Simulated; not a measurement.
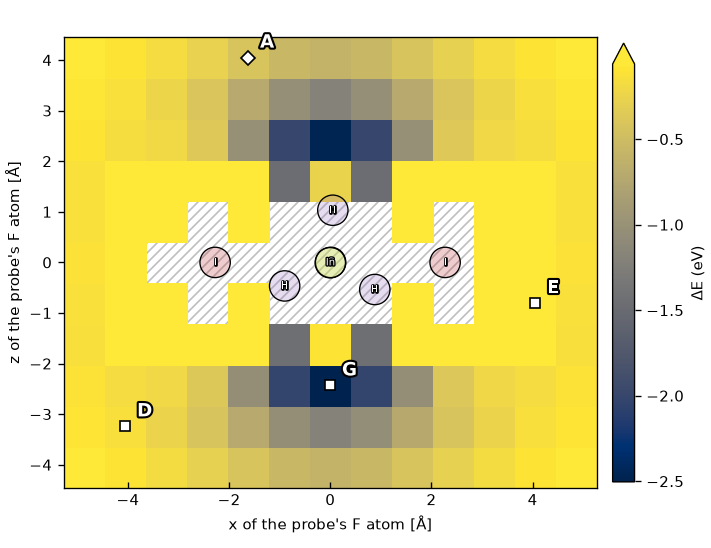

CH₃I₂In (SMILES [CH3][In]([I])[I]) with the probe F-. The probe is moved over the plane through the molecule's long axis and the normal of its main plane. The first coordinate is: x of the probe's F atom; the second: z of the probe's F atom. Nothing is relaxed (molecule and probe rigid). The scan uses a 13 × 11 grid. At 18 points there is no value (left out of the scan, as a rule where atoms come close). Points are written as (first, second). All energies are given in eV relative to molecule and probe far apart, each relaxed in its own basis (no counterpoise correction). Energies and slopes of some neighbouring points disagree (a jump in structure or state, or too coarse a mesh). All numbers below come from RHF/def2-SVPD.

Drawn: one coloured cell a grid point, labelled circles for the molecule's atoms, projected on the plane, one colour for all values above the top of the scale, hatched blanks where no value was computed, lettered points.

> Is G the lowest point of the computed grid?

Yes. G, at (0.00 Å, −2.43 Å) [nearest 1 In at 2.43 Å], has the lowest energy of the grid.

> Rank the lettered points by energy, lowest first.

G (−2.50 eV), A (−0.42 eV), D (−0.14 eV), E (0.49 eV).

Time and hardware: the run behind this (8 atoms in its input) took 29 min (wall time) on one thread of Arm Neoverse V2. Command: `dft run input.yaml --threads 1 --pin off --max-ram 2560MiB --backend cpu --events-out ev --progress --plain --runs-dir out`. The host was shared with other jobs. The program was a development build.
